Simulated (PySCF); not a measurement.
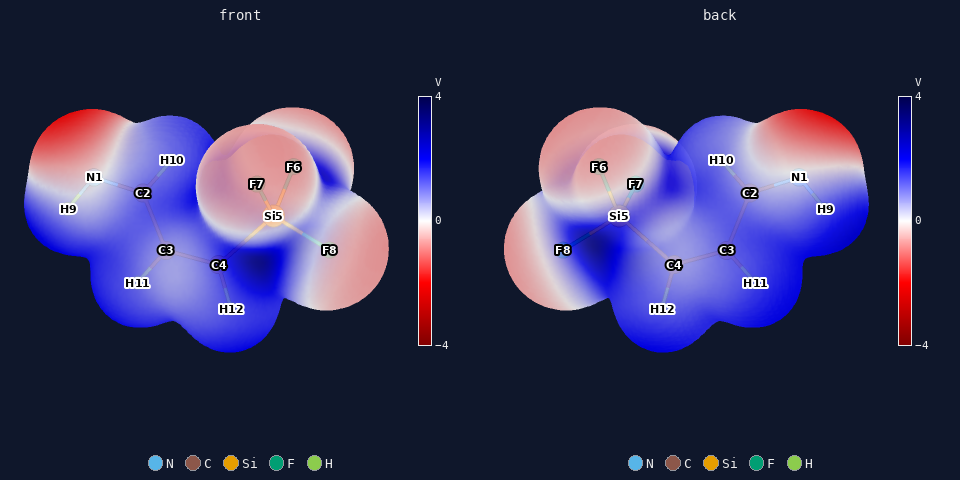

Figure 1: C3H4F3NSi. The electrostatic potential painted on the density surface at 0.004 e/bohr³, seen from the front and from behind; red is negative and blue positive.

Geometry: GFN2-xTB.

Level of theory: PySCF, B3LYP/def2-SVPD, SCF density, gas phase.

Input file:

```
{"job": {"kind": "uv", "xc": "B3LYP", "basis": "def2-SVPD", "nstates": 8, "ntriplets": 3}, "charge": 0, "multiplicity": 1}
N     -2.547885     1.033232     0.278721
C     -1.347455     0.670345     0.171262
C     -0.859518    -0.625996    -0.286039
C      0.432972    -0.963522    -0.343718
Si     1.883744     0.105177     0.126882
F      2.057629     1.436857    -0.717578
F      1.912089     0.597291     1.634814
F      3.242349    -0.686547    -0.074893
H     -3.237548     0.329467     0.012525
H     -0.591338     1.398986     0.452655
H     -1.622351    -1.337349    -0.585578
H      0.678509    -1.958626    -0.695080
```

Run with:

```sh
OMP_NUM_THREADS=1 python probes_run.py task.json out
```

Which sites attract a positive test charge, and which a negative one?

A positive charge is drawn to the negative regions and a negative charge to the positive ones. The most negative region (about −1.9 V, or −44 kcal/mol for a unit charge) lies over N1, the most positive (about +3.1 V, or +71 kcal/mol for a unit charge) over Si5. N1 is a likely acceptor of a hydrogen bond.

Time and hardware: the TDDFT B3LYP/def2-SVPD run behind this (12 atoms in its input) needed 1.7 min on one thread of Intel Xeon at 2.5 GHz, with a peak memory of 0.82 GiB. The host was shared, so the time is rough.
